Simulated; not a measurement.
# Scatterers in a linear Cu chain, part 3 of 5

Wanted: T(E), conductance and thermopower of the chain with each of a few defects.

DFT PBEsol, plane waves, PAW; relaxation of a chain's period (the session's first sound run).

So far, conductance of the lead as this run defines it (G₀): step 3 (bands of the perfect wire) 1.11.

### Step 5. Transmission between the leads, 14 atoms, defect O placed at the side, top site

This step: DFT PBEsol, plane waves, PAW; transmission of a junction in a chain.

The cell is now read as a scatterer between two semi-infinite leads, named by two sites one period apart. The scattering states in its self-consistent potential are matched to the leads' states at each energy. One point across is taken, as for a wire in vacuum.

The input, input.yaml:

```yaml
crystal:
  lattice:
    - [7.5, 0.0, 0.0]
    - [0.0, 7.5, 0.0]
    - [0.0, 0.0, 29.3187990277]
  atoms:
    - { symbol: Cu, position: [0.5, 0.5, 1.0e-10] }
    - { symbol: Cu, position: [0.5, 0.5, 0.0769230771] }
    - { symbol: Cu, position: [0.5, 0.5, 0.1538461541] }
    - { symbol: Cu, position: [0.5, 0.5, 0.2307692311] }
    - { symbol: Cu, position: [0.5, 0.4433565547, 0.3161086512] }
    - { symbol: Cu, position: [0.5, 0.5074443394, 0.3964683764] }
    - { symbol: Cu, position: [0.5, 0.3021493101, 0.4608006701] }
    - { symbol: Cu, position: [0.5, 0.5154502554, 0.5230417878] }
    - { symbol: Cu, position: [0.5, 0.4462401044, 0.6028870221] }
    - { symbol: Cu, position: [0.5, 0.5143356444, 0.6850068725] }
    - { symbol: Cu, position: [0.5, 0.5, 0.7692307691] }
    - { symbol: Cu, position: [0.5, 0.5, 0.8461538461] }
    - { symbol: Cu, position: [0.5, 0.5, 0.9230769231] }
    - { symbol: O, position: [0.5, 0.5399936504, 0.4596491529] }
kpoints:
  mp_grid: { grid: [1, 1, 5] }
scf:
  occupations: { method: fermi_dirac, width: 0.05 }
hamiltonian:
  xc: pbesol
output:
  transmission:
    e_range: [-2, 2]
    de: 0.035
    kmesh: [1, 1]
    reduced_basis: true
    leads: [[12, 0]]
  dos: { projected: true, e_range: [-4, 3] }
  write_potential: true
  write_density: true
  volumetric_format: npy
  elf: true
```

On the command line:

```bash
> dft run input.yaml --threads 4 --pin off --max-ram 8192MiB --backend cpu --events-out ev --progress --plain --runs-dir out
```

Numbers of over 12 decimals in the logs are rounded to 6 here.

What it wrote:

```text
[...]
Crystal: 14 atoms, lattice volume = 1649.182 Å³
Basis set: ecut = 420 eV, 32305 PW (Γ)
Bands: 152, of which v1, the nominal top of the filled ones, is band 127 counted from 1 (126 counted from 0)
Symmetry: 2 space group operations
[...]
k-points: 3 of 5 (time reversal used)
[...]
SCF iter   1: F=—  HF=-86183.810078 eV  |F-HF|=—  |Δ(HF+E_count)|=         —  Δρ=7.60e-3  dr2=1.88e0  ethr=1.77e-3  ⟨swp⟩=7.7  Hψ=2006  notcnv=0  defer=11
[...]
SCF iter  19: F=-86183.727036 eV  HF=-86183.727036 eV  |F-HF|=9.14e-9  |Δ(HF+E_count)|=   3.13e-7  Δρ=1.58e-6  dr2=5.10e-8  ethr=3.95e-11  ⟨swp⟩=10.7  Hψ=1527  notcnv=0
SCF 1 converged in 19 iterations: F = -86183.727036 eV  dr2 = 5.10e-8
[...]
transmission: 37 of 222 steps passed
transmission: 74 of 222 steps passed
[...]
transmission: 222 of 222 steps passed
WARN: The output density's exchange-correlation potential varies sharply where the density is thin. Do not read a vacuum level from v_tot or v_xc, or from such a field of the output density. On a cell that repeats whose density bears no net charge and no dipole along the vacuum's axis use v_es (v_loc + v_h of the components); under efield.dipole_correction with no amplitude use v_es + v_field, which holds any externa [...]
SCF converged after 19 iterations
Free energy (F): -86183.727036 eV
[...]
Internal energy: -86183.561408 eV  (E = F + TS)
E sigma→0 (E₀):  -86183.644222 eV
Entropy (-TS):   -0.165628 eV (-11.831 meV/atom)
Fermi energy:    -3.189714 eV
[...]
--- Band table (eV) ---
  k-point 0: bands = [... 123 lower, -3.3217, -3.3060, -3.2960, -3.2590, -2.9391, -2.1574, -1.9906, -1.2047, ... 21 higher]
  k-point 1: bands = [... 123 lower, -3.3409, -3.3064, -3.2842, -3.2664, -2.9084, -2.2795, -1.8572, -1.2423, ... 21 higher]
  k-point 2: bands = [... 123 lower, -3.3518, -3.3057, -3.2748, -3.2743, -2.8514, -2.4050, -1.7021, -1.3242, ... 21 higher]
--- Transmission ---
  basis      : 497 plane waves across, 37 finite elements along
  points     : 1, standing for a mesh of 1 x 1
[...]
crystal 0  : Cu1, at the sites [12, 0], period 2.2553 Å, over 15.79 Å; its Hamiltonian steps by up to 23.4 meV
[...]
filled         : 35.9 meV over the level at which it is neutral
    channels       : 1.000000e0 a spin
[...]
junction   : crystal 0 to crystal 0, 0.43 to 27.49 Å
    transmission   : 3.184007e-2 a spin
    error estimate : 9.160699e-6 a spin from the reduction of the transverse basis, at the most 8.417294e-3 at -0.460000 eV
    conductance    : 8.2144e12 S/m² at 300 K (6.2568e12 on every other energy)
    error estimate : 23.8 % from the energy spacing and 0.0 % from band edges of the leads and from resonances (wavevectors taken as independent; lower de), 0.1 % from the reduction of the transverse basis, 98.8 % from the steps of its leads' Hamiltonians or their offsets (lay more layers), 105.2 % from the distance to neutral
    resistance     : 1.1544e-1 Ω µm² beyond half of each lead's own
```

Wall time 93 s (4 threads of Arm Neoverse V1, shared host); peak memory 3.2 GiB; 5.7 min of CPU time.

This step gave:

| Property | Result |
| --- | --- |
| energy at zero smearing | -86183.6442 eV |
| transmission at the energy nearest the Fermi level, one spin | 0.03184 |
| step of the lead's Hamiltonian | 23.4 meV |
| conductance of the junction | 0.05964 G₀ |

Table of transmission, one spin by energy, zero at the Fermi level:

```tsv
energy (eV)	transmission, one spin
-2.000	0.715
-1.790	0.797
-1.685	0.870
-1.615	0.891
-1.405	0.306
-1.195	0.267
-1.055	1.33
-0.985	1.04
-0.880	2.53
-0.810	2.22
-0.600	2.07
-0.390	1.85
-0.215	1.17
-0.005	0.0318
0.205	0.0747
0.415	0.125
0.590	0.184
0.800	0.304
1.010	0.547
1.185	0.871
1.290	0.997
1.395	0.919
1.605	0.455
1.815	0.173
```

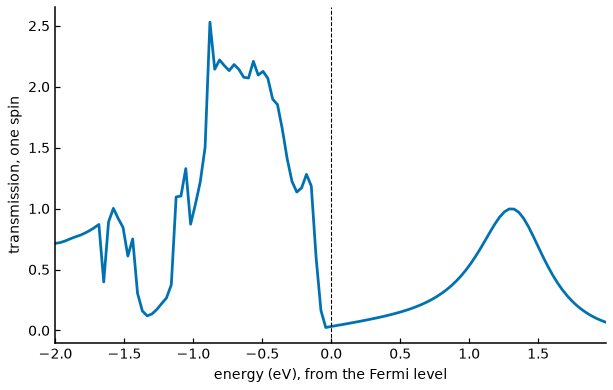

Transmission, one spin, plotted against energy.

Open channels of the lead, one spin against energy, zero at the Fermi level:

```tsv
energy (eV)	open channels of the lead, one spin
-2.000	1
-1.510	3
-0.985	4
-0.495	4
-0.005	1
0.485	1
1.010	1
1.500	1
```

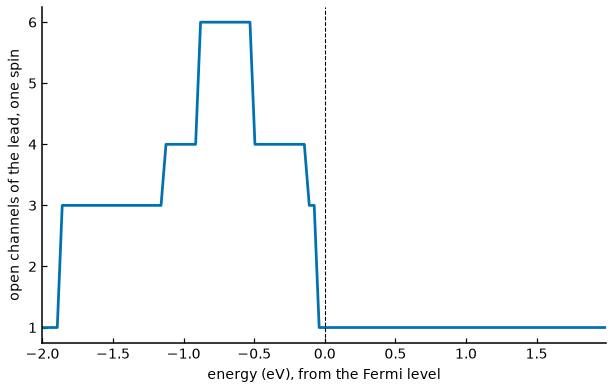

Open channels of the lead, one spin against energy.

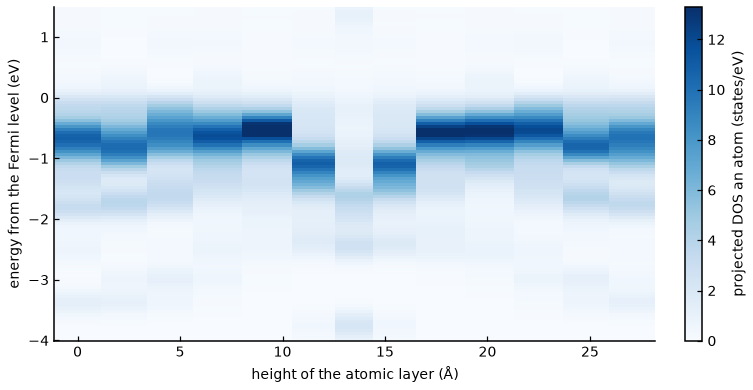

Projected DOS an atom over height of the atomic layer and energy from the Fermi level. Layers: Cu Cu Cu Cu Cu Cu CuO Cu Cu Cu Cu Cu Cu (hydrogen named only where alone); broadened by a Gaussian of 0.15 eV, since few k-points sample the long cell.

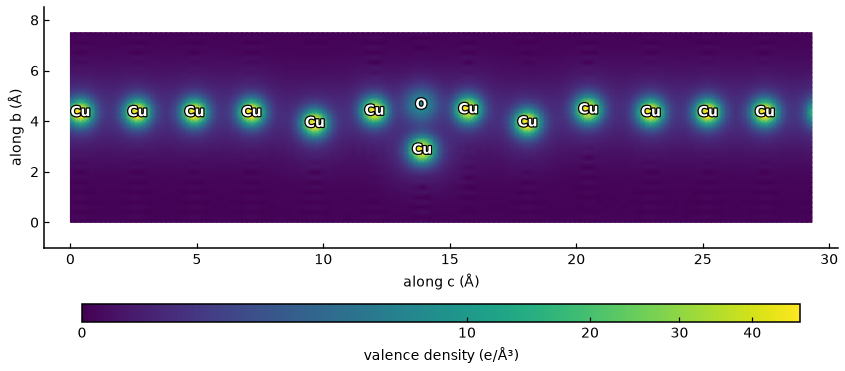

Valence density in the cb plane at fractional x = 0.500, with atoms of Cu and O within 0.2 Å of it. It is the smooth field of the valence electrons, not physical close to the nuclei. The colour scale is stretched toward low values.

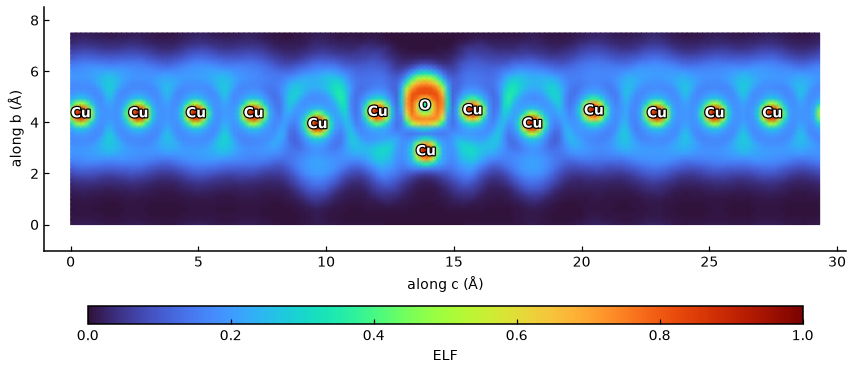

ELF in the cb plane at fractional x = 0.500, with atoms of Cu and O within 0.2 Å of it. It is the smooth field of the valence electrons, not physical close to the nuclei.

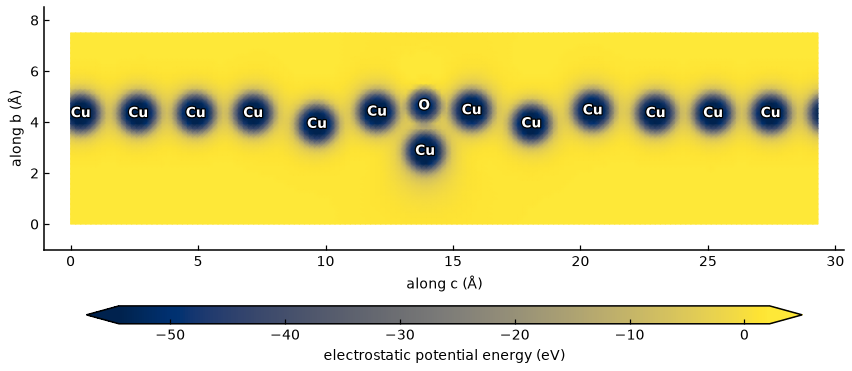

Electrostatic potential energy in the cb plane at fractional x = 0.500, with atoms of Cu and O within 0.2 Å of it. With pseudopotentials it is smooth inside the atoms' cores, unlike the true potential.

By hand: the program gives 8.2144 × 10^12 S/m² over the cell's cross-section of 56.25 Å² = 5.625 × 10^-19 m², so one cell conducts 4.621 × 10^-6 S. Divided by G0 = 2e²/h = 7.748 × 10^-5 S this is 0.0596 G0, a resistance of 216 kΩ.

The conductance is 0.0596 G₀, with 1 channel a spin open in the lead; the transmission at the nearest energy alone would give 0.0318 G₀, so T(E) varies within the thermal window. The lead's Hamiltonian steps by 23.4 meV, which the program lets pass, though it counts in the error estimate. The largest term of the program's error estimate is 105 %.

### Step 6. Relaxing the junction, spin none, defect H set into the chain

This step: DFT PBEsol, plane waves, PAW; relaxation of a junction in a chain, ends held.

System of this step: linear Cu chain, H set into the chain. The cell holds 14 atoms: 13 Cu and 1 H. Its edges and angles: a = 7.500 Å, b = 7.500 Å, c = 29.961 Å, α = 90.0°, β = 90.0°, γ = 90.0°. Regions: held atoms, 7 atoms (7 Cu); free atoms, 7 atoms (6 Cu and 1 H). Vacuum lies along a and b. The structure's axis is c.

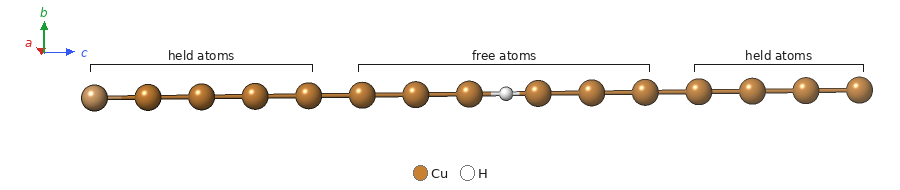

The cell of this step (copper orange, hydrogen white). Some periodic images of atoms are drawn too.

7 atoms at the defect are free to relax, while 7 stay where the perfect chain has them, so that the ends still repeat as a lead.

The input, input.yaml:

```yaml
crystal:
  lattice:
    - [7.5, 0.0, 0.0]
    - [0.0, 7.5, 0.0]
    - [0.0, 0.0, 29.9605990277]
  atoms:
    - { symbol: Cu, position: [0.5, 0.5, 0.0] }
    - { symbol: Cu, position: [0.5, 0.5, 0.075275272] }
    - { symbol: Cu, position: [0.5, 0.5, 0.150550543] }
    - { symbol: Cu, position: [0.5, 0.5, 0.225825815] }
    - { symbol: Cu, position: [0.5, 0.5, 0.301101087] }
    - { symbol: Cu, position: [0.5, 0.5, 0.376376359] }
    - { symbol: Cu, position: [0.5, 0.5, 0.45165163] }
    - { symbol: Cu, position: [0.5, 0.5, 0.54834837] }
    - { symbol: Cu, position: [0.5, 0.5, 0.623623641] }
    - { symbol: Cu, position: [0.5, 0.5, 0.698898913] }
    - { symbol: Cu, position: [0.5, 0.5, 0.774174185] }
    - { symbol: Cu, position: [0.5, 0.5, 0.849449457] }
    - { symbol: Cu, position: [0.5, 0.5, 0.924724728] }
    - { symbol: H, position: [0.5, 0.5, 0.503336178] }
kpoints:
  mp_grid: { grid: [1, 1, 3] }
scf:
  occupations: { method: fermi_dirac, width: 0.05 }
hamiltonian:
  xc: pbesol
relax:
  constraints: [{ sites: [0, 1, 2, 3, 10, 11, 12] }]
  f_tol: 0.03
  max_steps: 40
```

What it wrote:

```text
[...]
Crystal: 14 atoms, lattice volume = 1685.284 Å³
Basis set: ecut = 420 eV, 32925 PW (Γ), exchange–correlation on 108×108×432 points (8 copies of the dense FFT grid, shifted against one another)
Bands: 149, of which v1, the nominal top of the filled ones, is band 124 counted from 1 (123 counted from 0)
Symmetry: 8 space group operations
[...]
k-points: 2 of 3 (time reversal used)
[...]
SCF iter   1: F=—  HF=-85638.803120 eV  |F-HF|=—  |Δ(HF+E_count)|=         —  Δρ=7.02e-3  dr2=1.54e0  ethr=1.77e-3  ⟨swp⟩=7.0  Hψ=1252  notcnv=0  defer=3
[...]
SCF iter  13: F=-85638.740030 eV  HF=-85638.740041 eV  |F-HF|=1.03e-5  |Δ(HF+E_count)|=   4.82e-6  Δρ=2.97e-5  dr2=1.49e-5  ethr=9.07e-9  ⟨swp⟩=3.5  Hψ=774  notcnv=0
SCF 1 converged in 13 iterations: F = -85638.740030 eV  dr2 = 1.49e-5
[...]
relax step   1: F+E_penalty+E_count = -85638.74003022 eV  Δ(F+E_penalty+E_count) = +0.000e0 eV  max|allowed force component| = 2.791e0 eV/Å  Δτ_max = 0.0000 Å  (13 SCF iters, dr2 threshold 2.25e-5 eV, accepted)
[...]
SCF iter   6: F=-85638.851623 eV  HF=-85638.851651 eV  |F-HF|=2.80e-5  |Δ(HF+E_count)|=   5.21e-6  Δρ=3.75e-5  dr2=3.75e-5  ethr=4.03e-8  ⟨swp⟩=3.0  Hψ=799  notcnv=0
SCF 2 converged in 6 iterations: F = -85638.851623 eV  dr2 = 3.75e-5
relax step   2: F+E_penalty+E_count = -85638.85162330 eV  Δ(F+E_penalty+E_count) = -1.116e-1 eV  max|allowed force component| = 1.503e0 eV/Å  Δτ_max = 0.0436 Å  (6 SCF iters, dr2 threshold 1.00e-4 eV, accepted)
SCF iter   1: F=—  HF=-85638.919529 eV  |F-HF|=—  |Δ(HF+E_count)|=         —  Δρ=1.51e-3  dr2=2.95e-2  ethr=1.34e-4  ⟨swp⟩=5.5  Hψ=850  notcnv=0  defer=30
[...]
SCF iter   7: F=-85638.912110 eV  HF=-85638.912127 eV  |F-HF|=1.70e-5  |Δ(HF+E_count)|=   2.33e-5  Δρ=4.54e-5  dr2=4.73e-5  ethr=4.03e-8  ⟨swp⟩=3.0  Hψ=929  notcnv=0
SCF 3 converged in 7 iterations: F = -85638.912110 eV  dr2 = 4.73e-5
[...]
relax step   3: F+E_penalty+E_count = -85638.91210963 eV  Δ(F+E_penalty+E_count) = -6.049e-2 eV  max|allowed force component| = 4.028e-2 eV/Å  Δτ_max = 0.0547 Å  (7 SCF iters, dr2 threshold 1.00e-4 eV, accepted)
[...]
relax step   4: F+E_penalty+E_count = -85638.91215250 eV  Δ(F+E_penalty+E_count) = -4.288e-5 eV  max|allowed force component| = 4.048e-2 eV/Å  Δτ_max = 0.0000 Å  (9 SCF iters, accepted)
SCF iter   1: F=—  HF=-85638.913004 eV  |F-HF|=—  |Δ(HF+E_count)|=         —  Δρ=1.48e-4  dr2=2.06e-4  ethr=2.13e-6  ⟨swp⟩=2.5  Hψ=533  notcnv=0  defer=30
[...]
SCF iter   8: F=-85638.912547 eV  HF=-85638.912547 eV  |F-HF|=3.05e-8  |Δ(HF+E_count)|=   1.71e-7  Δρ=1.94e-6  dr2=7.12e-8  ethr=4.03e-11  ⟨swp⟩=4.0  Hψ=917  notcnv=0
SCF 5 converged in 8 iterations: F = -85638.912547 eV  dr2 = 7.12e-8
relax step   5: F+E_penalty+E_count = -85638.91254693 eV  Δ(F+E_penalty+E_count) = -3.944e-4 eV  max|allowed force component| = 2.341e-3 eV/Å  Δτ_max = 0.0071 Å  (8 SCF iters, accepted)
SCF converged after 8 iterations
Free energy (F): -85638.912547 eV
[...]
Internal energy: -85638.730022 eV  (E = F + TS)
E sigma→0 (E₀):  -85638.821284 eV
Entropy (-TS):   -0.182525 eV (-13.038 meV/atom)
Fermi energy:    -3.324607 eV
[...]
--- Forces (eV/Å), atoms counted from 1 ---
  atom   1  Cu    -0.00000000     0.00000000    -0.00000056
  atom   2  Cu    -0.00000000     0.00000000     0.01686039
  atom   3  Cu     0.00000000     0.00000000    -0.03627034
  atom   4  Cu     0.00000000     0.00000000    -0.13588927
  atom   5  Cu     0.00000000     0.00000000     0.00061583
  atom   6  Cu     0.00000000     0.00000000    -0.00225518
  atom   7  Cu    -0.00000000     0.00000000     0.00219460
  atom   8  Cu     0.00000000     0.00000000    -0.00234078
  atom   9  Cu     0.00000000     0.00000000     0.00204151
  atom  10  Cu    -0.00000000     0.00000000    -0.00054428
  atom  11  Cu     0.00000000     0.00000000     0.13628406
  atom  12  Cu     0.00000000     0.00000000     0.03628220
  atom  13  Cu     0.00000000     0.00000000    -0.01686081
  atom  14  H      0.00000000     0.00000000    -0.00011511
  max |Σ_I F_I| component: 2.27e-6 eV/Å
--- Relaxed structure (5 steps of the walk, 5 accepted, 0 SCFs on fresh bases) ---
  F+E_penalty+E_count = -85638.91254693 eV   max|allowed force component| = 2.341e-3 eV/Å
  atoms:
    - { symbol: Cu, position: [0.5, 0.5, 0.0] }
    - { symbol: Cu, position: [0.5, 0.5, 0.075275272] }
    - { symbol: Cu, position: [0.5, 0.5, 0.150551] }
    - { symbol: Cu, position: [0.5, 0.5, 0.225826] }
    - { symbol: Cu, position: [0.5, 0.5, 0.300246] }
    - { symbol: Cu, position: [0.5, 0.5, 0.374985] }
    - { symbol: Cu, position: [0.5, 0.5, 0.449958] }
    - { symbol: Cu, position: [0.5, 0.5, 0.550047] }
    - { symbol: Cu, position: [0.5, 0.5, 0.625019] }
    - { symbol: Cu, position: [0.5, 0.5, 0.699756] }
    - { symbol: Cu, position: [0.5, 0.5, 0.774174185] }
    - { symbol: Cu, position: [0.5, 0.5, 0.849449457] }
    - { symbol: Cu, position: [0.5, 0.5, 0.924724728] }
    - { symbol: H, position: [0.5, 0.5, 0.500003] }
```

Run time: 75 s. Hardware: 4 threads; peak memory 2.3 GiB.

Relaxation path:

```tsv
step	energy less that of the first step (eV)	largest force component (eV/Å)
1	0.0000	2.7914
2	-0.1116	1.5035
3	-0.1721	0.0403
4	-0.1721	0.0405
5	-0.1725	0.0023
```

Forces are held to the 8 operations that the run works with; a distortion that breaks them can't arise in this run.

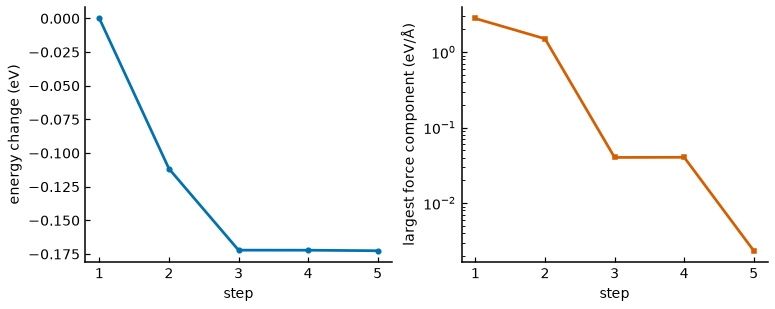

Energy and largest force along the relaxation.

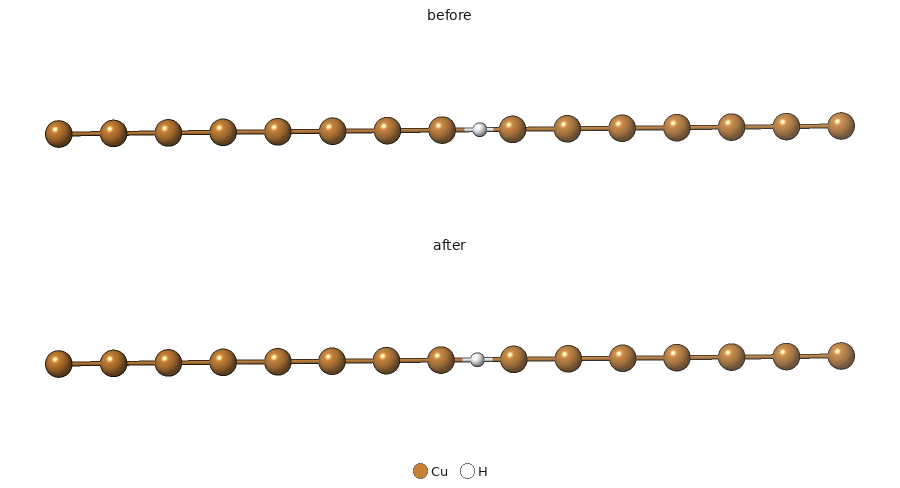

The structure before and after the relaxation, drawn at the same scale.

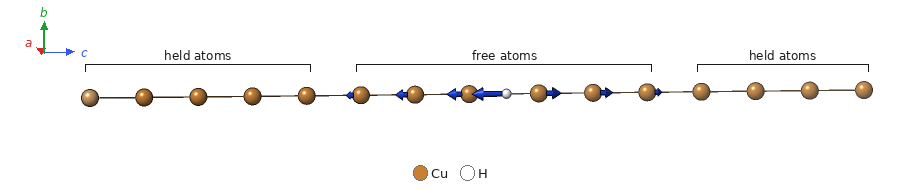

Displacements in the relaxation, exaggerated; the longest in the cell stands for 0.10 Å. Some periodic images of atoms are drawn too.

The atoms that moved most (Å):

```tsv
atom	dx	dy	dz	length
H14	0.000	0.000	-0.100	0.100
Cu8	0.000	0.000	0.051	0.051
Cu7	0.000	0.000	-0.051	0.051
Cu9	0.000	0.000	0.042	0.042
Cu6	0.000	0.000	-0.042	0.042
Cu10	0.000	0.000	0.026	0.026
Cu5	0.000	0.000	-0.026	0.026
```

Final coordinates:

```cif
data_structure
_symmetry_space_group_name_H-M 'P 1'
_symmetry_Int_Tables_number 1
_cell_length_a 7.5000
_cell_length_b 7.5000
_cell_length_c 29.9606
_cell_angle_alpha 90.000
_cell_angle_beta 90.000
_cell_angle_gamma 90.000
_cell_volume 1685.28
loop_
_atom_site_label
_atom_site_type_symbol
_atom_site_fract_x
_atom_site_fract_y
_atom_site_fract_z
_atom_site_occupancy
Cu1 Cu 0.50000 0.50000 0.00000 1
Cu2 Cu 0.50000 0.50000 0.07528 1
Cu3 Cu 0.50000 0.50000 0.15055 1
Cu4 Cu 0.50000 0.50000 0.22583 1
Cu5 Cu 0.50000 0.50000 0.30025 1
Cu6 Cu 0.50000 0.50000 0.37499 1
Cu7 Cu 0.50000 0.50000 0.44996 1
Cu8 Cu 0.50000 0.50000 0.55005 1
Cu9 Cu 0.50000 0.50000 0.62502 1
Cu10 Cu 0.50000 0.50000 0.69976 1
Cu11 Cu 0.50000 0.50000 0.77417 1
Cu12 Cu 0.50000 0.50000 0.84945 1
Cu13 Cu 0.50000 0.50000 0.92472 1
H14 H 0.50000 0.50000 0.50000 1
```

Numbers from this step:

| Quantity | Value |
| --- | --- |
| energy at zero smearing | -85638.8213 eV |

The largest force component on a free atom ends at 0.002 eV/Å, under the limit of 0.03. H ends nearest to Cu at 1.50 Å and Cu at 1.50 Å.

(Continued in part 4 of 5.)

[Logs are printed without paths, hosts, clocks, repeated set-up lines and the standing remarks that a program may print on its own settings, such as how far it seeks lower states.]

[Hosts, paths, dates, database ids (printed as entryN), source tags and the programs' standing remarks are cut or masked in the printed files.]
